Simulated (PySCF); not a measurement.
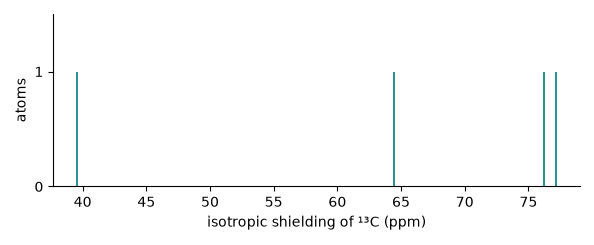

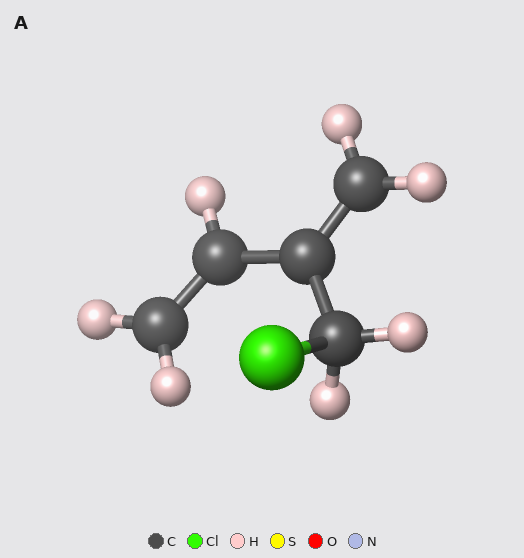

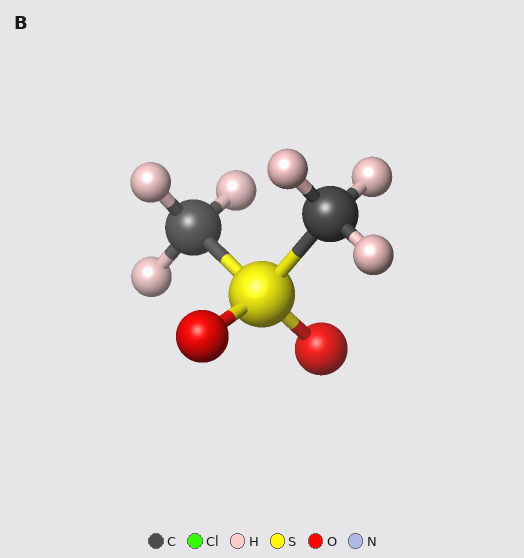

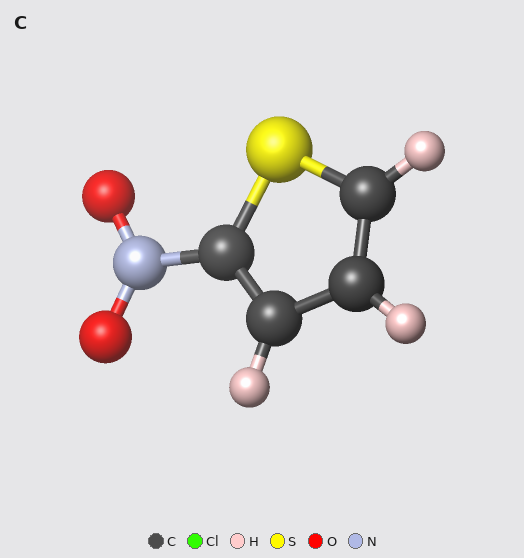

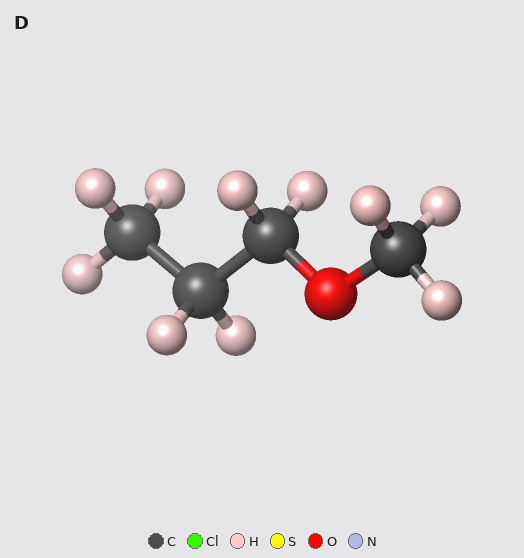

The sticks are computed shieldings of one of the molecules, for one fixed geometry (PBE0-D3(BJ)/def2-SVP) without averaging over rotations. Low shielding means a high chemical shift. Method: GIAO PBE0/6-31G NMR shielding, non-relativistic, gas phase (PySCF 2.14.0).

Question: Which molecule gives this pattern?

Answer: C, `O=[N+]([O-])c1cccs1`. Its 4 C atoms give lines at 39.6, 64.4, 76.2, 77.1 ppm.

Time and hardware: 4 timed runs behind this (PBE0/6-31G NMR shielding; inputs of 11 to 15 atoms) needed 4.5 to 8 s of wall time each, on one thread of Arm Neoverse V1. The hosts were shared with other jobs.
